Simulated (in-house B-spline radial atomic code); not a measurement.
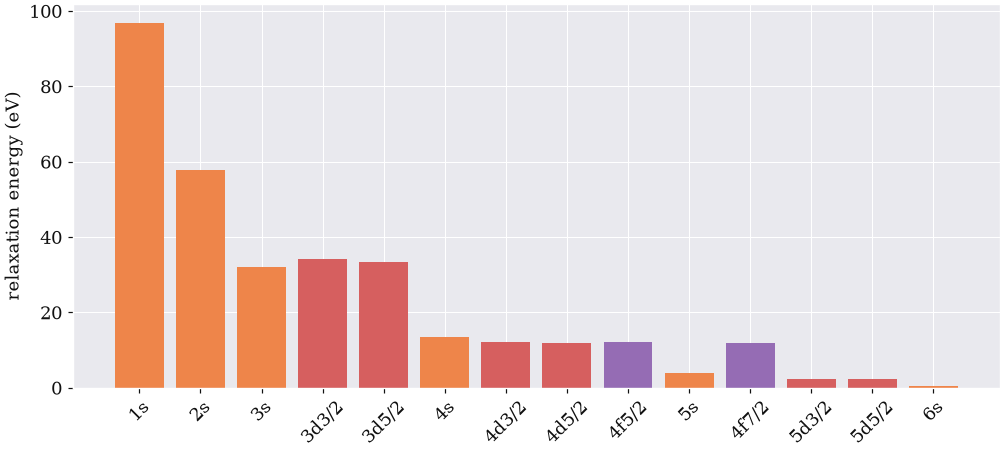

System: the astatine ion At³⁺, configuration [Xe] 4f14 5d10 6s2 6p2 (open shells shared over both j by 2j + 1). Computed with an in-house B-spline radial code: Dirac-Hartree-Fock, average of configuration, Fermi nucleus, basis-set limit. One electron is taken from each of the shells shown in turn, and the ion is relaxed; bars are coloured by l. The plot shows the relaxation energy, Koopmans' value −ε less the difference of self-consistent energies.

### Which hole relaxes most, and what are the binding energies?

Among the shells shown the largest bar is that of 1s. 1s: −ε = 96.42 keV, relaxed 96.32 keV, relaxation 96.9 eV; 2s: −ε = 17.66 keV, relaxed 17.60 keV, relaxation 57.7 eV; 3s: −ε = 4407 eV, relaxed 4375 eV, relaxation 31.9 eV; 3d3/2: −ε = 2983 eV, relaxed 2949 eV, relaxation 34.1 eV; 3d5/2: −ε = 2859 eV, relaxed 2826 eV, relaxation 33.2 eV; 4s: −ε = 1103 eV, relaxed 1089 eV, relaxation 13.5 eV; 4d3/2: −ε = 584.0 eV, relaxed 571.8 eV, relaxation 12.2 eV; 4d5/2: −ε = 555.7 eV, relaxed 544.0 eV, relaxation 11.7 eV.

Run times: 15 timed runs behind this needed 1.6 to 1.9 s of wall time each (median 1.6 s), on one thread (processor not recorded).
